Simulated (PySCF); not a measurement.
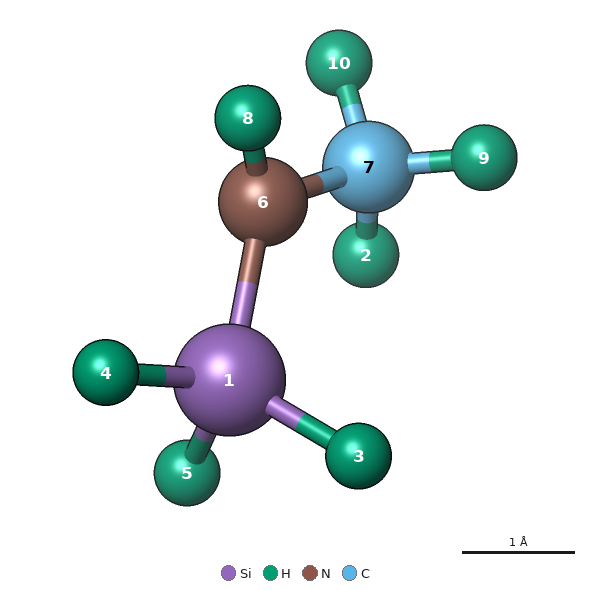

Orthographic view with a scale bar. Computed geometry: PBE0-D4/def2-TZVP optimisation. No frequency run is at hand to confirm it as a minimum.

Write Cartesian coordinates in Å in the frame of the picture: x to the right, y up, z towards the viewer, origin at the mean of the atomic positions.

```xyz
10
CH7NSi
Si  -0.59  -1.04   0.72
H    0.64   0.09  -1.63
H    0.57  -1.72   1.38
H   -1.70  -0.97   1.71
H   -0.97  -1.87  -0.45
N   -0.29   0.56   0.18
C    0.66   0.87  -0.87
H   -0.42   1.31   0.84
H    1.70   0.96  -0.52
H    0.40   1.81  -1.37
```

Cost: the PBE0-D4/def2-TZVP run behind this (10 atoms in its input) took 5.7 min of wall time on 4 threads of Arm Neoverse V2. The host was shared with other jobs.
